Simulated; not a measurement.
**Single-point calculation of Zr₃TiSi₈**

The run: single-point calculation of Zr₃TiSi₈ (12 atoms in the cell). Method and program: DFT, PBE, plane waves, PAW, no spin polarisation.

The structure was made by a generator, so it may or may not be a known phase. Figures and captions count atoms from 1; the log counts them from 0 in places.

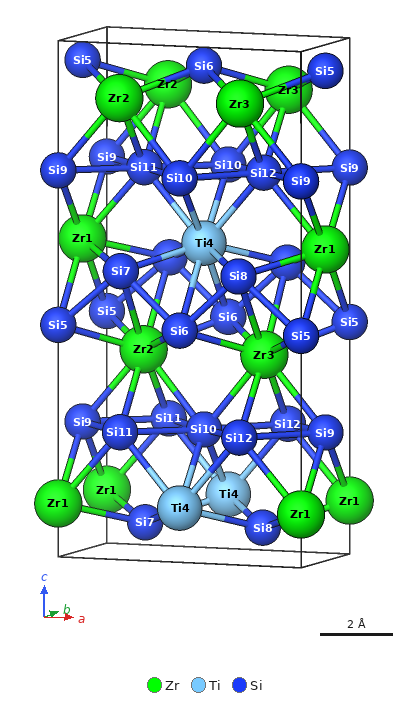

The structure (ball-and-stick view of the cell 2 times as large as that of the calculation, set on its symmetry axes, seen slightly off an axis; atoms are numbered from 1 in the order of the input).

Results in brief

| quantity | value |
| --- | --- |
| outcome | converged |
| space group (tolerance 0.01 Å) | Amm2 (38) |
| electrons treated | 80 |
| free energy | −20144.9740 eV |
| Fermi energy | 12.651 eV |
| gap on the k-point mesh | none (metallic) |
| pressure | 0.33 GPa |
| largest force (length of the vector) | 0.107 eV/Å |
| hardware | 4 threads of Intel Xeon @ 2.50GHz (Skylake/Cascade Lake), 128 GiB of memory available, shared host |
| wall time | 2.5 s (CPU time 8.4 s) |
| peak memory | 0.57 GiB |

Remarks

Settings chosen away from the usual ones: kpoints.mp_grid.grid set to [2, 3, 3] (from [6, 10, 10]). These settings are looser than, or depart from, a standard set-up, so the numbers are not reference values for this system.

The input
```yaml
crystal:
  lattice:
    - [7.3047819641, 0.0, 0.0]
    - [0.0, 1.8351040754, 7.2602505125]
    - [0.0, -1.8351040754, 7.2602505125]
  atoms:
    - { symbol: Zr, position: [0.0, 0.8965399258, 0.8965399258] }
    - { symbol: Zr, position: [0.7486015895, 0.1058623648, 0.1058623648] }
    - { symbol: Zr, position: [0.2513984105, 0.1058623648, 0.1058623648] }
    - { symbol: Ti, position: [0.5, 0.8948462627, 0.8948462627] }
    - { symbol: Si, position: [0.0, 0.5504945511, 0.5504945511] }
    - { symbol: Si, position: [0.5, 0.5510155253, 0.5510155253] }
    - { symbol: Si, position: [0.7422748526, 0.4410008669, 0.4410008669] }
    - { symbol: Si, position: [0.2577251474, 0.4410008669, 0.4410008669] }
    - { symbol: Si, position: [0.0, 0.2512390082, 0.2512390082] }
    - { symbol: Si, position: [0.5, 0.2560258075, 0.2560258075] }
    - { symbol: Si, position: [0.7456766491, 0.753056228, 0.753056228] }
    - { symbol: Si, position: [0.2543233509, 0.753056228, 0.753056228] }
basis:
  ecutwfc: 420
kpoints:
  mp_grid: { grid: [2, 3, 3] }
hamiltonian:
  xc: pbe
scf:
  occupations: { method: gaussian, width: 0.1 }
output:
  forces: true
  eigenvalues: true
  stress: true
```

Command:
```bash
dft run input.yaml --threads 4 --pin off --max-ram 8192MiB --backend cpu --events-out ev --progress --plain --runs-dir out
```

Log
```
basis.fft_grid_basis auto: the FFT boxes are laid along the combinations [[1, 0, 0], [0, 1, -1], [0, 0, 1]] of the cell's own vectors, 7.305, 3.670 and 7.489 Å long. The dense box has 50×25×54 points. Along the cell's own vectors, as sized, it would have 50×54×54, 2.16 times as many. Of the 4 symmetry operations that the crystal satisfies within crystal.symmetry.tolerance (time reversal apart; of a slab, those that keep its plane) the dense box along the cell's own vectors carries 4, and the one as laid loses 2 of those. basis.fft_grid_basis: typed keeps the cell's own vectors: state it where this run's energies or levels are differenced outside the engine with another run's, or held beside a run that keeps those vectors.
Engine: dft, x86_64-unknown-linux-gnu
Pseudopotentials: kind: paw
Pseudopotential: Zr, paw, valence charge 12, recommended cutoff 420 eV (normal), Zr.paw
Pseudopotential: Ti, paw, valence charge 12, recommended cutoff 420 eV (normal), Ti.paw
Pseudopotential: Si, paw, valence charge 4, recommended cutoff 420 eV (normal), Si.paw
Functional definition: PBE
  parameter kappa = 0.804
  parameter beta = 0.06672455060314922
  exchange = pbe_x(kappa = kappa, mu = beta*pi^2/3)
  correlation = pbe_c(beta = beta)
Crystal: 12 atoms, lattice volume = 194.648 Å³
Basis set: ecut = 420 eV, 3843 PW (Γ), FFT grids on a1, a2−a3, a3, exchange–correlation on 100×50×108 points (8 copies of the dense FFT grid, shifted against one another)
Bands: 52, of which v1, the nominal top of the filled ones, is band 40 counted from 1 (39 counted from 0)
Symmetry: 4 space group operations
Space group: Amm2 (ITA 38), of the structure as read, at distance tolerance 5.8e-5 Å
k-points: 8 of 18 (time reversal used)
Non-local potential: Zr, projectors of the file, l = 0: 3, l = 1: 2, l = 2: 2, l = 3: 2
Non-local potential: Ti, projectors of the file, l = 0: 3, l = 1: 2, l = 2: 3, l = 3: 1
Non-local potential: Si, projectors of the file, l = 0: 2, l = 1: 2, l = 2: 2
PAW form: soft (Blöchl's): semilocal exchange-correlation on the pseudo side does not see the compensation charge
PAW one-centre angular grid: Zr, 590 points (default); XC on 64 Gauss nodes
PAW one-centre angular grid: Ti, 590 points (default); XC on 64 Gauss nodes
PAW one-centre angular grid: Si, 110 points (default); XC on 64 Gauss nodes
Initial density: superposition of atomic densities (neutral atoms: chi_scale 0, normalization atom), corrected by the library's trained network
Initial wavefunctions: pseudopotential atomic-orbital guess
Functional: x = pbe(κ = 0.804, μ = 0.2195149727645171), c = pbe(β = 0.06672455060314922)
SCF iter   1: F=—  HF=-20144.982671 eV  |F-HF|=—  |Δ(HF+E_count)|=         —  Δρ=4.69e-3  dr2=1.00e-1  ethr=1.77e-3  ⟨swp⟩=7.5  Hψ=1883  notcnv=0
preconditioner: auto → Kerker (q_TF=auto, 2.353 Å⁻¹)  [metal: Δε(μ)=0.093 eV  Ē_g=6.432 eV  σ=0.100 eV  W_gap=0.48  n_scr=44 (ndim 8)  ℏωp=18.4 eV  f_vac=0.000  D(μ)=3.67/eV (n_scr^D=16)]
SCF iter   2: F=—  HF=-20144.977043 eV  |F-HF|=—  |Δ(HF+E_count)|=   5.63e-3  Δρ=2.68e-3  dr2=3.61e-2  ethr=1.25e-4  ⟨swp⟩=1.0  Hψ=480  notcnv=0
SCF iter   3: F=—  HF=-20144.974094 eV  |F-HF|=—  |Δ(HF+E_count)|=   2.95e-3  Δρ=3.74e-4  dr2=5.73e-4  ethr=4.51e-5  ⟨swp⟩=2.1  Hψ=480  notcnv=0
SCF iter   4: F=—  HF=-20144.974001 eV  |F-HF|=—  |Δ(HF+E_count)|=   9.25e-5  Δρ=1.21e-4  dr2=5.87e-5  ethr=7.17e-7  ⟨swp⟩=2.0  Hψ=537  notcnv=0
SCF iter   5: F=—  HF=-20144.974017 eV  |F-HF|=—  |Δ(HF+E_count)|=   1.62e-5  Δρ=3.16e-5  dr2=2.48e-6  ethr=7.34e-8  ⟨swp⟩=2.0  Hψ=632  notcnv=0
SCF iter   6: F=—  HF=-20144.974017 eV  |F-HF|=—  |Δ(HF+E_count)|=   2.18e-7  Δρ=7.45e-6  dr2=1.65e-7  ethr=3.10e-9  ⟨swp⟩=2.0  Hψ=624  notcnv=0
SCF iter   7: F=-20144.974017 eV  HF=-20144.974017 eV  |F-HF|=2.67e-9  |Δ(HF+E_count)|=   8.58e-9  Δρ=1.71e-6  dr2=7.67e-9  ethr=1.25e-10  ⟨swp⟩=10.1  Hψ=1702  notcnv=0
SCF 1 converged in 7 iterations: F = -20144.974017 eV  dr2 = 7.67e-9
  greatest PAW one-centre occupation: 0.999 electrons in one spin orbital (limit 2), on the Ti atom at site 3 (counted from 0), in its partial waves of l = 0
```

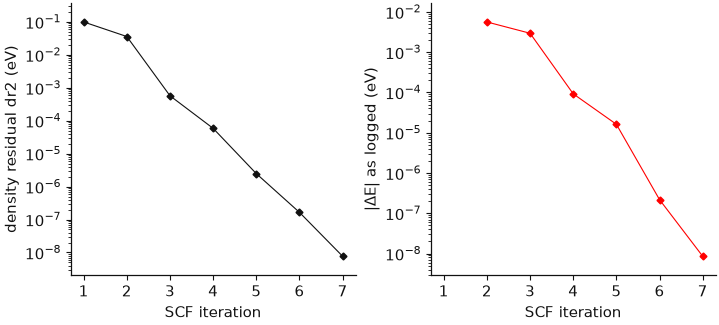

Convergence of the self-consistent field: density residual dr2 and size of the energy change against the SCF iteration. The residual falls at every step.

```
SCF converged after 7 iterations
Free energy (F): -20144.974017 eV
Harris-Foulkes:  -20144.974017 eV  (|F-HF|=2.67e-9)
Internal energy: -20144.954505 eV  (E = F + TS)
E sigma→0 (E₀):  -20144.964261 eV
Entropy (-TS):   -0.019512 eV (-1.626 meV/atom)
Fermi energy:    12.650998 eV
--- Per-component energies (eV) ---
  E_band       = -307.761858
  E_kinetic    = 1612.963929
  E_local      = -3352.743723  (includes V_loc(G=0)·N_el)
  E_nonlocal   = 451.375001
  E_hartree    = 1248.383308
  E_xc         = -1035.759828
  E_vxc        = -1084.947521  (∫ρ·V_xc dr)
  E_paw        = -14011.188471  (= ΣΔE_a)
  E_vpaw       = -431.175363  (= ΣTr[D̂ρ^β])
  E_aug_tail   = 0.000247  (compensation charges beyond the density's cutoff)
  E_ewald      = -5057.984968
  E_smearing   = -0.019512  (= −TS)
  E_closure    = 0.000000  (closes the sum)
  Σ components = -20144.974017   (vs F -20144.974017, Δ=0.00e0)
--- Forces (eV/Å), atoms counted from 1 ---
  atom   1  Zr     0.00000000     0.00000000    -0.03799733
  atom   2  Zr     0.03316076     0.00000000    -0.01074060
  atom   3  Zr    -0.03316076     0.00000000    -0.01074060
  atom   4  Ti     0.00000000     0.00000000    -0.08419244
  atom   5  Si     0.00000000     0.00000000     0.06000653
  atom   6  Si     0.00000000     0.00000000     0.05262562
  atom   7  Si    -0.01412511     0.00000000    -0.03299889
  atom   8  Si     0.01412511     0.00000000    -0.03299889
  atom   9  Si     0.00000000     0.00000000     0.06216387
  atom  10  Si     0.00000000     0.00000000     0.10722149
  atom  11  Si     0.01554489     0.00000000    -0.03617454
  atom  12  Si    -0.01554489     0.00000000    -0.03617454
  max |Σ_I F_I| component: 3.18e-7 eV/Å
--- Stress (GPa, compression-positive) ---
        0.871521       0.000000       0.000000
        0.000000       2.107470       0.000000
        0.000000       0.000000      -1.986894
  P = ⅓ Tr σ = 0.3307 GPa (3.307 kbar)
--- Band table (eV; the first three rows and the last of 8) ---
  k-point 0: bands = ["-44.4636", "-36.1198", "-36.1088", "-36.0548", "-20.7788", "-20.7737", "-20.7209", "-14.3542", "-14.3252", "-14.2979", "-14.2049", "-14.1973", "-14.1762", "-14.1755", "-14.1529", "-14.1332", "0.3049", "2.0968", "3.0081", "3.1548", "4.2313", "4.3807", "4.6304", "7.6178", "7.7231", "9.0722", "9.6630", "9.7168", "9.8130", "10.2168", "10.2579", "10.2617", "10.2837", "10.3187", "10.3271", "10.7987", "10.8006", "12.4829", "12.6003", "12.6960", "12.7637", "12.9525", "13.3816", "13.8219", "13.9281", "13.9681", "14.1138", "14.3235", "14.4450", "14.5094", "14.9109", "14.9932"]
  k-point 1: bands = ["-44.4618", "-36.1121", "-36.1015", "-36.0471", "-20.8072", "-20.7749", "-20.7169", "-14.3462", "-14.3274", "-14.3108", "-14.3019", "-14.2939", "-14.2789", "-14.1852", "-14.1615", "-14.1193", "1.5077", "2.4934", "3.7418", "3.8256", "4.6806", "4.7358", "5.2318", "6.1806", "7.6380", "7.7665", "7.7667", "8.7924", "8.9347", "9.3753", "9.4377", "9.4915", "9.5671", "10.2024", "10.5071", "10.5211", "10.7078", "10.9982", "11.3213", "11.8559", "13.0383", "13.1507", "13.6260", "13.7985", "13.8153", "14.3904", "14.4632", "14.4706", "14.9793", "15.3839", "15.4094", "15.6467"]
  k-point 2: bands = ["-44.4636", "-36.1198", "-36.1088", "-36.0548", "-20.7788", "-20.7737", "-20.7209", "-14.3529", "-14.3212", "-14.3018", "-14.2007", "-14.1976", "-14.1812", "-14.1762", "-14.1525", "-14.1333", "0.6051", "1.4548", "3.2398", "3.3015", "3.9233", "3.9442", "5.5004", "8.0936", "8.3889", "8.4244", "9.2148", "9.6558", "9.7914", "9.9996", "10.0241", "10.1124", "10.1812", "10.3739", "10.4295", "10.6164", "11.2157", "11.8725", "11.9659", "12.6807", "12.8018", "12.8400", "13.3319", "13.7239", "13.8495", "14.1773", "14.4792", "14.6681", "14.7643", "15.0294", "15.1668", "15.2350"]
  k-point 7: bands = ["-44.4618", "-36.1070", "-36.1067", "-36.0471", "-20.8072", "-20.7749", "-20.7167", "-14.3341", "-14.3266", "-14.3023", "-14.2920", "-14.2907", "-14.2334", "-14.2254", "-14.1759", "-14.1475", "2.1746", "2.5186", "2.6365", "2.8208", "5.6856", "5.7886", "6.1668", "6.1719", "7.4679", "7.5408", "7.7506", "7.7878", "8.4898", "8.7490", "9.5160", "9.5207", "9.7943", "9.9488", "10.6475", "10.6974", "10.8409", "10.9183", "11.1162", "11.2104", "13.1314", "13.3807", "13.6768", "13.8031", "14.1016", "14.1796", "14.8268", "14.9326", "15.1985", "15.2921", "15.4843", "15.7910"]
```
